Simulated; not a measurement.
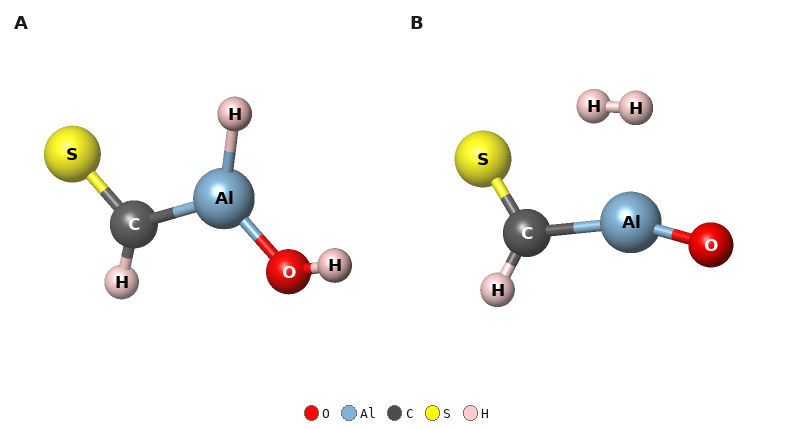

2 stationary structures of one formula. Geometries: PBE-D4/def2-SVP. Electronic energies: PBE-D4/def2-SVP, without zero-point energy. No frequency run is at hand to confirm each as a minimum. Each is one conformer, not always the lowest.

**Which is lowest in energy, and by how much?**

A is lowest (Cs); B lies 208.4 kJ/mol above it (Cs).

Run times: of two timed runs behind this (inputs of 7 atoms), the shorter needed 12 s of wall time and the longer 26 s, on 2 threads of Arm Neoverse V1. The hosts were shared with other jobs. The program was a development build.
